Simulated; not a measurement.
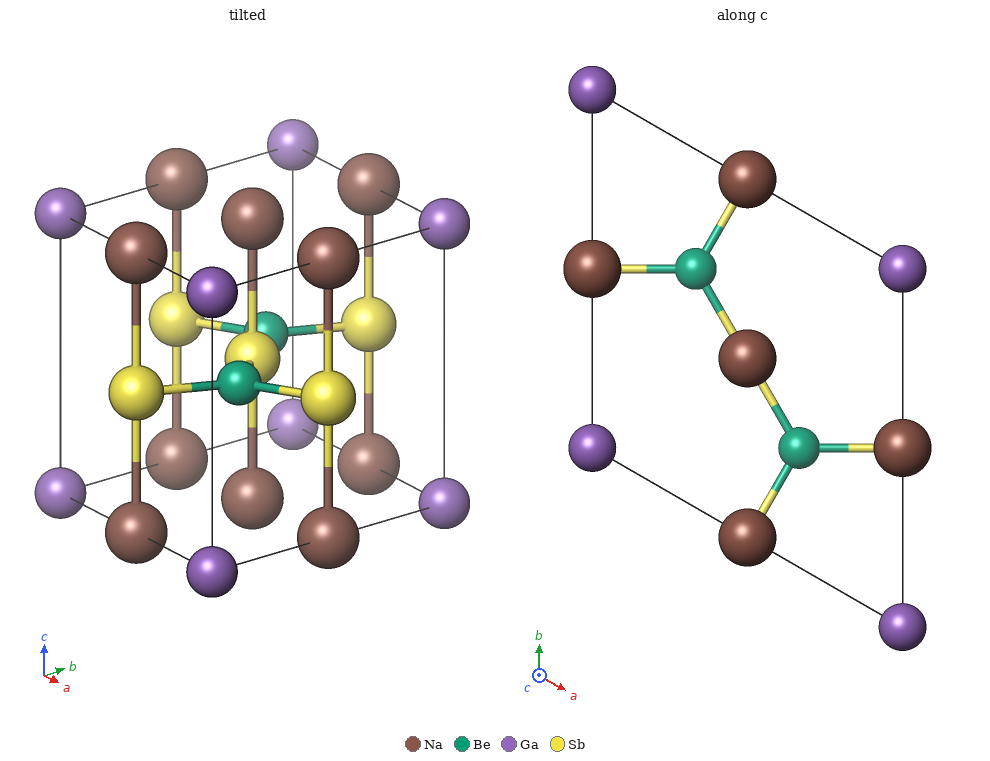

A ball-and-stick rendering, viewed slightly off an axis and along the c axis. The edges of the conventional unit cell are marked. Cell: a = 8.04 Å, b = 8.04 Å, c = 5.96 Å, α = 90.00°, β = 90.00°, γ = 120.00°.

Starting structure: a random cell made by a generator, so it need not be a real form of the compound. Earlier steps of the study, as a rule a relaxation of our own, may have changed the cell and positions, so they can lie some per cent off the listed ones. A calculation with the program used it as input.

In words:

The formula is Na$_{3}$Be$_{2}$GaSb$_{3}$. Space group P6/mmm (No. 191), lattice primitive hexagonal. One cell contains 3 Na, 2 Be, 1 Ga, 3 Sb, 9 atoms in all. Na bonds to two Sb in a linear arrangement at about 3.0 Å. Each Be atom has three Sb in a trigonal planar arrangement at about 2.3 Å around it. Each Sb is bonded to two Na and two Be in a distorted square planar arrangement (about 3.0 Å to Na, 2.3 Å to Be). With all bonds counted the structure is a three-dimensional framework. Leaving out the bonds to Na, what remains is Be2Sb3 layers parallel to (001).

Computed with an electronic-structure code, DFT PBE, scalar-relativistic, plane waves, PAW. Settings: wavefunction cutoff 420 eV, a 6×6×6 sampling of the Brillouin zone, Gaussian smearing of 0.1 eV, no spin polarisation.

What is the electronic character?

A metal: bands cross the Fermi level.

What charge does Bader's analysis assign to each element?

Na +0.74 e; Be +1.39 e; Ga +0.02 e; Sb -1.68 e.

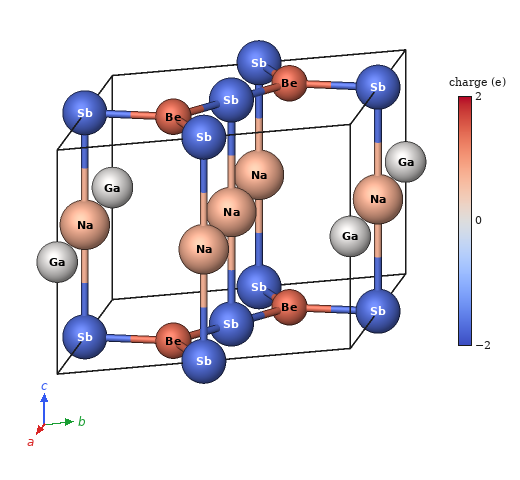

The atoms coloured by those charges. The run's cell of 9 atoms is drawn, so axes and origin can differ from the first picture.

Does the calculation find this structure at rest?

Yes. All forces vanish to within 0.01 eV/Å. The pressure is 0.0 GPa, close to zero.

Timing: the PBE single point behind this (9 atoms in its input) took 3.6 min of wall time on one thread of Intel Xeon at 2.8 GHz (Skylake/Cascade Lake), with a peak memory of 1.7 GiB. The command was `dft run input.yaml --threads 1 --pin off --max-ram 2560MiB --backend cpu --events-out ev --progress --plain --runs-dir out`. The host was shared, and the program was a development build.
